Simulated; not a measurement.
# Sr2C (built on the sites of a database entry of Be2C): phonon inputs changed

Which inputs matter for the phonons of Sr2C (built on the sites of a database entry of Be2C), and which break the run?

Calculated with an electronic-structure code; DFT PBEsol, scalar-relativistic, plane waves, PAW.

The structure was built from a prototype and need not be the compound's stable phase.

## 1. Starting point

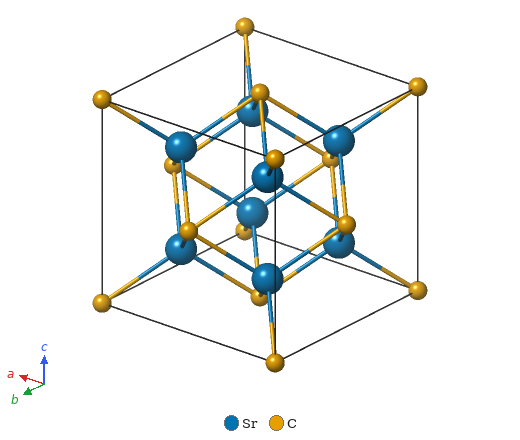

The cell as given, from a free direction (strontium blue, carbon orange). This picture shows the conventional cell, with its axes. Some periodic images of atoms are drawn too.

## 2. Modes at Γ

The cell comes from relaxations at this level that are not shown. The zone centre comes first: it holds the modes that light can see, as far as symmetry allows. No field response is asked, since the mesh shows no gap.

The input, input.yaml:

```yaml
crystal:
  lattice:
    - [0.0, 3.3077591482, 3.3077591482]
    - [3.3077591482, 0.0, 3.3077591482]
    - [3.3077591482, 3.3077591482, 0.0]
  atoms:
    - { symbol: Sr, position: [0.25, 0.25, 0.25] }
    - { symbol: Sr, position: [0.75, 0.75, 0.75] }
    - { symbol: C, position: [0.0, 0.0, 0.0] }
kpoints:
  mp_grid: { grid: [10, 10, 10] }
hamiltonian:
  xc: pbesol
scf:
  occupations: { method: methfessel_paxton, width: 0.15 }
output:
  eigenvalues: true
phonons:
  method: dfpt
```

Command:

```console
$ dft run input.yaml --threads 4 --pin off --max-ram 7168MiB --backend cpu --events-out ev --progress --plain --runs-dir out
```

Numbers of over 12 decimals in the logs are rounded to 6 here.

The program printed:

```text
zone centre: on kpoints.mp_grid the ground state, and the responses unless they are solved on pairs of k-points, stand on 102 of the mesh's 1000 k-points, reduced under 8 symmetry operations, with k and −k counted as one. Each operation leaves every solved displacement unchanged or reverses it
Engine: dft, aarch64-unknown-linux-gnu
Pseudopotentials: kind: paw
Pseudopotential: Sr, paw, valence charge 10, recommended cutoff 420 eV (normal), Sr.paw
Pseudopotential: C, paw, valence charge 4, recommended cutoff 420 eV (normal), C.paw
Functional definition: PBEsol
  exchange = pbesol_x
  correlation = pbesol_c
Crystal: 3 atoms, lattice volume = 72.382 Å³
Basis set: ecut = 420 eV, 1411 PW (Γ), exchange–correlation on 64×64×64 points (8 copies of the dense FFT grid, shifted against one another)
Bands: 16, of which v1, the nominal top of the filled ones, is band 12 counted from 1 (11 counted from 0)
Symmetry: 48 space group operations
k-points: 102 of 1000 (irreducible under 8 space group operations, time reversal used)
Non-local potential: Sr, projectors of the file, l = 0: 3, l = 1: 2, l = 2: 2
Non-local potential: C, projectors of the file, l = 0: 2, l = 1: 2, l = 2: 1
PAW form: soft (Blöchl's): semilocal exchange-correlation on the pseudo side does not see the compensation charge
PAW frozen core: Sr, regenerated for the run's functional, and the local potential with it (the file was generated under x = pbe(κ = 0.804, μ = 0.219515), c = pbe(β = 0.066725))
PAW frozen core: C, regenerated for the run's functional, and the local potential with it (the file was generated under x = pbe(κ = 0.804, μ = 0.219515), c = pbe(β = 0.066725))
PAW one-centre angular grid: Sr, 110 points (default); XC on 64 Gauss nodes
PAW one-centre angular grid: C, 110 points (default); XC on 64 Gauss nodes
Initial density: superposition of atomic densities (neutral atoms: chi_scale 0, normalization atom), corrected by the library's trained network
Initial wavefunctions: pseudopotential atomic-orbital guess
Functional: x = pbesol(κ = 0.804, μ = 0.123457), c = pbesol(β = 0.046)
SCF iter   1: F=—  HF=-7229.381711 eV  |F-HF|=—  |Δ(HF+E_count)|=         —  Δρ=4.96e-3  dr2=2.59e-2  ethr=1.77e-3  ⟨swp⟩=8.8  Hψ=10620  notcnv=0
preconditioner: auto → Kerker (q_TF=auto, 2.270 Å⁻¹)  [metal: Δε(μ)=0.015 eV  Ē_g=13.811 eV  σ=0.150 eV  W_gap=0.08  n_scr=14 (ndim 8)  ℏωp=19.5 eV  f_vac=0.000  D(μ)=1.77/eV (n_scr^D=14)]
SCF iter   2: F=—  HF=-7229.380183 eV  |F-HF|=—  |Δ(HF+E_count)|=   1.53e-3  S|Δr|=    0.00e0  Δρ=2.31e-3  dr2=8.08e-3  ethr=1.08e-4  ⟨swp⟩=2.0  Hψ=2737  notcnv=0
SCF iter   3: F=—  HF=-7229.380026 eV  |F-HF|=—  |Δ(HF+E_count)|=   1.57e-4  S|Δr|=    0.00e0  Δρ=1.52e-3  dr2=3.17e-3  ethr=3.37e-5  ⟨swp⟩=1.0  Hψ=1632  notcnv=0
SCF iter   4: F=—  HF=-7229.379814 eV  |F-HF|=—  |Δ(HF+E_count)|=   2.12e-4  S|Δr|=    0.00e0  Δρ=5.06e-4  dr2=4.54e-4  ethr=1.32e-5  ⟨swp⟩=1.0  Hψ=1632  notcnv=0
SCF iter   5: F=—  HF=-7229.379765 eV  |F-HF|=—  |Δ(HF+E_count)|=   4.87e-5  S|Δr|=    0.00e0  Δρ=7.90e-5  dr2=6.97e-6  ethr=1.89e-6  ⟨swp⟩=1.0  Hψ=1642  notcnv=0
SCF iter   6: F=—  HF=-7229.379769 eV  |F-HF|=—  |Δ(HF+E_count)|=   3.49e-6  S|Δr|=    0.00e0  Δρ=2.48e-5  dr2=3.81e-7  ethr=2.90e-8  ⟨swp⟩=2.5  Hψ=2780  notcnv=0
SCF iter   7: F=—  HF=-7229.379767 eV  |F-HF|=—  |Δ(HF+E_count)|=   1.61e-6  S|Δr|=    0.00e0  Δρ=3.35e-6  dr2=6.90e-9  ethr=1.59e-9  ⟨swp⟩=2.3  Hψ=2406  notcnv=0
SCF iter   8: F=—  HF=-7229.379767 eV  |F-HF|=—  |Δ(HF+E_count)|=   2.87e-9  S|Δr|=    0.00e0  Δρ=6.78e-7  dr2=3.39e-10  ethr=2.88e-11  ⟨swp⟩=2.0  Hψ=2826  notcnv=0
SCF iter   9: F=—  HF=-7229.379767 eV  |F-HF|=—  |Δ(HF+E_count)|=  2.52e-10  S|Δr|=    0.00e0  Δρ=1.35e-7  dr2=1.41e-11  ethr=1.41e-12  ⟨swp⟩=2.0  Hψ=1976  notcnv=0
SCF iter  10: F=-7229.379767 eV  HF=-7229.379767 eV  |F-HF|=9.09e-13  |Δ(HF+E_count)|=  1.00e-11  S|Δr|=    0.00e0  Δρ=1.96e-8  dr2=2.47e-13  ethr=1.00e-12  ⟨swp⟩=6.0  Hψ=7567  notcnv=0
SCF 1 converged in 10 iterations: F = -7229.379767 eV  dr2 = 2.47e-13
  greatest PAW one-centre occupation: 0.987 electrons in one spin orbital (limit 2), on the Sr atom at site 1 (counted from 0), in its partial waves of l = 0
DFPT response loops at Γ: preconditioner auto → Kerker (q_TF=auto, 2.270 Å⁻¹) (partly filled bands, converged f_vac=0.000); β = 1.00, the filter's whole step (`scf.mixing.beta` (0.50) is not read by the response loops under this deck's `scf.mixing.preconditioner`; to damp them name `kerker` or `kerker_dos`, under which they read `scf.mixing.beta`, and type it under 1.00, their step now; both keys bind the ground state too); Broyden in place of MSR1
SCF converged after 10 iterations
Stability not checked: this state was not tested for a lower state beside it, because cold or Methfessel-Paxton smearing, or corrected tetrahedra, fill the levels in a way that the test cannot read (fill_not_monotonic; see scf.lower_state_search)
Free energy (F): -7229.379767 eV
Harris-Foulkes:  -7229.379767 eV  (|F-HF|=9.09e-13)
Internal energy: -7229.382154 eV  (E = F + TS)
E sigma→0 (E₀):  -7229.380364 eV
Entropy (-TS):   0.002387 eV (0.796 meV/atom)
Fermi energy:    8.633509 eV
--- Per-component energies (eV) ---
  E_band       = -159.659244
  E_kinetic    = 575.073683
  E_local      = -1321.776419  (includes V_loc(G=0)·N_el)
  E_nonlocal   = 433.513287
  E_hartree    = 311.879426
  E_xc         = -390.533865
  E_vxc        = -381.845873  (∫ρ·V_xc dr)
  E_paw        = -5383.189784  (= ΣΔE_a)
  E_vpaw       = -88.382784  (= ΣTr[D̂ρ^β])
  E_aug_tail   = 0.000003  (compensation charges beyond the density's cutoff)
  E_ewald      = -1454.638281
  E_core_change = 0.289795  (= ΣΔE_core)
  E_smearing   = 0.002387  (= −TS)
  E_closure    = 0.000000  (closes the sum)
  Σ components = -7229.379767   (vs F -7229.379767, Δ=0.00e0)
--- Band table (eV; the first three rows and the last of 102) ---
  k-point 0: bands = [... 8 lower, 0.3573, 7.1248, 7.1248, 7.1248, 8.6399, 9.8727, 9.8727, 13.9584]
  k-point 1: bands = [... 8 lower, 0.4201, 6.9258, 7.1956, 7.1956, 9.1091, 9.9657, 9.9657, 13.5011]
  k-point 2: bands = [... 8 lower, 0.5789, 6.7187, 7.3928, 7.3928, 10.0524, 10.2363, 10.2363, 12.6993]
  k-point 101: bands = [... 8 lower, 1.0407, 7.2374, 7.8586, 8.5064, 8.7797, 11.2521, 11.3588, 12.6939]
--- Phonons (Γ-DFPT): 2 representative perturbations + reference, on 102 of 1000 k-points (Σ response iterations 6) ---
  k mesh reduced under 8 symmetry operations, with k and −k counted as one. Each operation leaves every solved displacement unchanged or reverses it
  ASR residual: 1.319e-5 → 0.000e0 eV/Å²; symmetrization residual: 6.159e-7 eV/Å²
  ASR residual per site (eV/Å²): 1.32e-5 1.32e-5 9.21e-6
  Γ frequencies (cm⁻¹): 0.00 0.00 0.00 127.59 127.59 127.59 197.90 197.90 197.90
  non-analytic LO–TO correction: not included (Born effective charges unavailable; polar crystals: no LO–TO splitting at Γ)
```

Elapsed: 7.6 s, on 4 threads of Arm Neoverse V2, shared host; peak memory 0.62 GiB.

In the SCF lines HF is the Harris–Foulkes energy and dr2 the Hartree energy of the density residual, in eV; the loop may stop once dr2 is under the threshold and the program's other checks hold. Hψ counts applications of the Hamiltonian.

This step gave:

```yaml
volume_per_atom: 24.13 Å³
gap_on_the_k_mesh: 0 eV
sum_rule_residual_before_enforcement: 1.32e-5 eV/Å²
point_group: m-3m
highest_optical_mode_at_the_zone_centre_no_lo_to_term: 197.9 cm⁻¹
lowest_optical_zone_centre_mode: 127.6 cm⁻¹
```

Patterns of degenerate modes are one choice out of their space. The modes at Γ (shares of kinetic energy by element, %):

```csv
mode,frequency (cm⁻¹),symmetry,Sr %,C %
1,0.0,acoustic,94,6
2,0.0,acoustic,94,6
3,0.0,acoustic,94,6
4,127.6,T2g,100,0
5,127.6,T2g,100,0
6,127.6,T2g,100,0
7,197.9,T1u,6,94
8,197.9,T1u,6,94
9,197.9,T1u,6,94
```

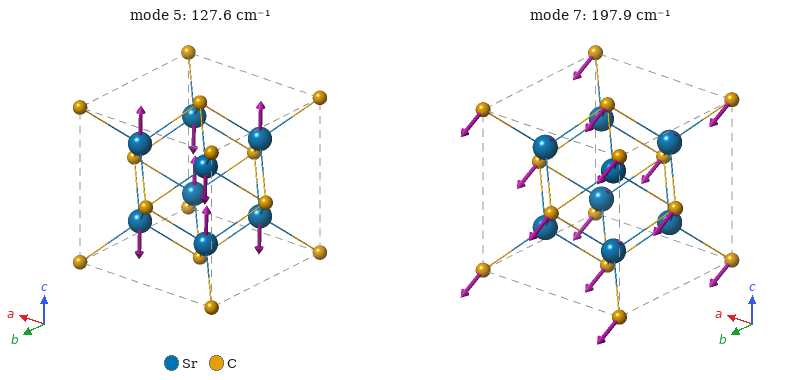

Displacement patterns of modes 5 and 7 at Γ; arrows are exaggerated. Some periodic images of atoms are drawn too.

Before it was imposed, the acoustic sum rule was missed by 1.3e-5 eV/Å². Small misses are needed for a sound result but don't prove that mesh and cutoff are converged. The lowest optical mode is real, 128 cm⁻¹.

## 3. The dispersion

Stability and thermal properties need the whole zone. Linear response on a 2×2×2 q mesh gives force constants as far as a supercell of that size would.

input.yaml: that of step 2 with these lines changed.

```diff
@@ -19 +19,8 @@
   method: dfpt
+  qmesh: [2, 2, 2]
+  temperatures: { t_max: 1000, t_step: 50 }
+  qpath:
+    path:
+      - [[0.0, 0.0, 0.0], [0.5, 0.0, 0.5], [0.625, 0.25, 0.625]]
+      - [[0.375, 0.375, 0.75], [0.0, 0.0, 0.0], [0.5, 0.5, 0.5], [0.5, 0.25, 0.75], [0.5, 0.0, 0.5]]
+    npoints: 10
```

The program printed:

```text
Warning: phonons: the dynamical matrix that this run interpolates holds no multipole term above the dipole-dipole one, and a site of this crystal is no centre of inversion, so its interpolated transverse optical and acoustic branches and sound speeds can stay off near Gamma, and the density of states and the thermodynamics with them. What a run solves at a wave vector of phonons.qpoints, Gamma apart, where the deck admits one, is free of this, and under fd what a larger phonons.supercell samples
[...]
Crystal: 3 atoms, lattice volume = 72.382 Å³
Basis set: ecut = 420 eV, 1411 PW (Γ), exchange–correlation on 64×64×64 points (8 copies of the dense FFT grid, shifted against one another)
Bands: 16, of which v1, the nominal top of the filled ones, is band 12 counted from 1 (11 counted from 0)
Symmetry: 48 space group operations
k-points: 47 of 1000
[...]
SCF iter   1: F=—  HF=-7229.381660 eV  |F-HF|=—  |Δ(HF+E_count)|=         —  Δρ=4.92e-3  dr2=2.54e-2  ethr=1.77e-3  ⟨swp⟩=8.9  Hψ=4902  notcnv=0
[...]
SCF iter   9: F=-7229.379767 eV  HF=-7229.379767 eV  |F-HF|=1.82e-12  |Δ(HF+E_count)|=  1.16e-10  S|Δr|=    0.00e0  Δρ=8.44e-8  dr2=4.49e-12  ethr=1.00e-12  ⟨swp⟩=5.6  Hψ=4073  notcnv=0
SCF 1 converged in 9 iterations: F = -7229.379767 eV  dr2 = 4.49e-12
[...]
iter 1 solved again at ethr=1.43e-7 eV; its pass at ethr=3.10e-3 eV (dr2=3.44e-5 eV) is discarded
SCF iter   1: F=—  HF=-7229.379764 eV  |F-HF|=—  |Δ(HF+E_count)|=         —  Δρ=6.30e-7  dr2=1.71e-10  ethr=1.43e-7  ⟨swp⟩=4.4  Hψ=7573  notcnv=0
eigensolver tolerance schedule: the retry pair's looser diagonalisation over-reported the residual by 200659.07 of it (diagonalisation noise at an unbounded share of the residual, at the tolerance the schedule requests for it); recorded, not acted on — ethr = c·dr2/N_el stays at c = 1.0e-1
[...]
SCF iter   2: F=—  HF=-7229.379767 eV  |F-HF|=—  |Δ(HF+E_count)|=   2.52e-6  S|Δr|=    0.00e0  Δρ=4.71e-7  dr2=2.22e-10  ethr=1.00e-12  ⟨swp⟩=4.5  Hψ=2341  notcnv=0
[...]
SCF iter   4: F=-7229.379767 eV  HF=-7229.379767 eV  |F-HF|=3.64e-12  |Δ(HF+E_count)|=  3.64e-12  S|Δr|=    0.00e0  Δρ=1.39e-7  dr2=8.99e-12  ethr=1.00e-12  ⟨swp⟩=2.9  Hψ=2671  notcnv=0
SCF 2 converged in 4 iterations: F = -7229.379767 eV  dr2 = 8.99e-12
phonons: the bands overlap, so this run is a metal and interpolates without the dipole-dipole term. If the crystal is really an insulator or semiconductor, its LO-TO splitting is missing
NSCF: frozen V_eff on 47 k-points
[...]
DFPT response loops at q = (0, 0, 0) (fractional): preconditioner auto → Kerker (q_TF=auto, 2.270 Å⁻¹) (partly filled bands, converged f_vac=0.000); β = 1.00, the filter's whole step (`scf.mixing.beta` (0.50) is not read by the response loops under this deck's `scf.mixing.preconditioner`; to damp them name `kerker` or `kerker_dos`, under which they read `scf.mixing.beta`, and type it under 1.00, their step now; both keys bind the ground state too); Broyden in place of MSR1
[...]
SCF converged after 9 iterations
[...]
Free energy (F): -7229.379767 eV
[...]
Internal energy: -7229.382154 eV  (E = F + TS)
E sigma→0 (E₀):  -7229.380364 eV
Entropy (-TS):   0.002387 eV (0.796 meV/atom)
Fermi energy:    8.633509 eV
[...]
--- Band table (eV; the first three rows and the last of 47) ---
  k-point 0: bands = [... 8 lower, 0.3573, 7.1248, 7.1248, 7.1248, 8.6399, 9.8727, 9.8727, 13.9584]
  k-point 1: bands = [... 8 lower, 0.4201, 6.9258, 7.1956, 7.1956, 9.1091, 9.9657, 9.9657, 13.5011]
  k-point 2: bands = [... 8 lower, 0.5789, 6.7187, 7.3928, 7.3928, 10.0524, 10.2363, 10.2363, 12.6993]
  k-point 46: bands = [... 8 lower, 1.0407, 7.2374, 7.8586, 8.5064, 8.7797, 11.2521, 11.3588, 12.6939]
--- Phonons (Γ-DFPT): 2 representative perturbations + reference (Σ response iterations 6) ---
  ASR residual: 3.862e-5 → 0.000e0 eV/Å²; symmetrization residual: 6.437e-7 eV/Å²
  ASR residual per site (eV/Å²): 3.86e-5 3.86e-5 2.38e-5
  Γ frequencies (cm⁻¹): 0.00 0.00 0.00 127.59 127.59 127.59 197.90 197.90 197.90
--- Phonons (arbitrary-q DFPT): 3 irreducible q on the 2×2×2 mesh ---
  q = [0.0000, 0.0000, 0.0000] (star 1, of the zone-centre solve; hermiticity 4.25e-7, symmetrization 1.19e-14): -0.00 -0.00 0.00 127.59 127.59 127.59 197.90 197.90 197.90
  q = [0.0000, 0.0000, -0.5000] (star 4, 2 solved perturbations on 282 of 1000 k-point pairs; hermiticity 1.16e-5, symmetrization 2.97e-6): 96.05 99.63 99.63 116.38 116.38 125.87 191.11 191.11 319.06
  q = [0.0000, -0.5000, -0.5000] (star 3, 4 solved perturbations in 546 linear systems a pass and spin channel, the states on 171 of 1000 k-point pairs; hermiticity 1.21e-7, symmetrization 1.91e-8): -39.59 51.24 51.24 90.33 90.33 161.44 171.56 171.56 327.96
  sum rule: each row above includes the acoustic sum rule's correction from the zone centre's row sums; it moved no ω² by more than (0.73 cm⁻¹)²
  mesh force constants: q→R imaginary residual 6.33e-17; ASR residual 3.862e-5 → 0.000e0 eV/Å²; symmetrization residual 3.109e-15 eV/Å²
  interpolated dispersion: 62 rows × 9 modes
  density of states and harmonic sums: on the 16×16×16 q-mesh, interpolated from the force constants of a 2×2×2 supercell (no non-analytic term)
  largest difference from the sums on the solved wave vectors: F 1.68e-1 eV, S 2.27e-4 and C_V 5.88e-5 eV/K
  zero-point energy: 0.077711 eV/cell   skipped modes (ω ≤ 0): 16, of them read as no rigid motion or as one in doubt: 13 (6.665e-2 modes/cell left out, lowest -39.59 cm⁻¹)   left out of the sums: 7.49e-3 of the cell's modes: C_V's classical limit lies that fraction below 3 k_B per atom; for a crystal, a wire or a layer, F and S can be off by more, and a phonons.interpolated_qmesh denser along its periods is the remedy for the sampling
```

Elapsed: 35 s, on 4 threads; peak memory 1 GiB.

Numbers from this step:

| Quantity | Value |
| --- | --- |
| sum-rule residual before enforcement | 3.86e-5 eV/Å² |
| lowest frequency on the path | -39.59 cm⁻¹ |
| highest frequency on the path or at a solved wavevector | 328 cm⁻¹ |
| lowest mode on the q mesh (acoustic modes at Γ apart) | -39.59 cm⁻¹ |

Frequencies (cm⁻¹) solved at each irreducible wavevector; negative means imaginary. Frequencies by wavevector, by row:

```
q in reciprocal lattice units  star  mode 1  mode 2  mode 3  mode 4  mode 5  mode 6  mode 7  mode 8  mode 9
                        0 0 0     1       0       0       0   127.6   127.6   127.6   197.9   197.9   197.9
                     0 0 -0.5     4      96    99.6    99.6   116.4   116.4   125.9   191.1   191.1   319.1
                  0 -0.5 -0.5     3   -39.6    51.2    51.2    90.3    90.3   161.4   171.6   171.6     328
```

Symmetry leaves 3 wavevectors to solve. The lowest mode among them, the acoustic zeros apart, lies at q = (0, -0.5, -0.5) and is imaginary, 39.6i cm⁻¹, so the energy falls along it.

## 4. Test: Raman on, field off

The change under test: Raman on, field off. Against the base run the input also has no q mesh and a cap on SCF iterations.

input.yaml, the sections that differ from step 3:

```yaml
scf:
  occupations: { method: methfessel_paxton, width: 0.15 }
  max_iter: 50
phonons:
  method: dfpt
  raman: true
  dielectric: false
# crystal, kpoints, hamiltonian, output: as in step 3
```

The program printed:

```text
Error: invalid value for `phonons.raman`: set without dielectric: true under method: dfpt — Raman tensors are formed of the response to a field; remove raman, or set dielectric: true
```

Run time: 0.01 s. Hardware: 4 threads; peak memory 0.15 GiB.

The input was rejected at the start.

The program's message: “Error: invalid value for `phonons.raman`: set without dielectric: true under method: dfpt — Raman tensors are formed of the response to a field; remove raman, or set dielectric: true”

The fault put into the input: Raman tensors without the field response.

(Part 1 of 2 ends here.)

[Logs are printed without paths, hosts, clocks, repeated set-up lines and the standing remarks that a program may print on its own settings, such as how far it seeks lower states.]

[Hosts, paths, dates, database ids (printed as entryN), source tags and the programs' standing remarks are cut or masked in the printed files.]
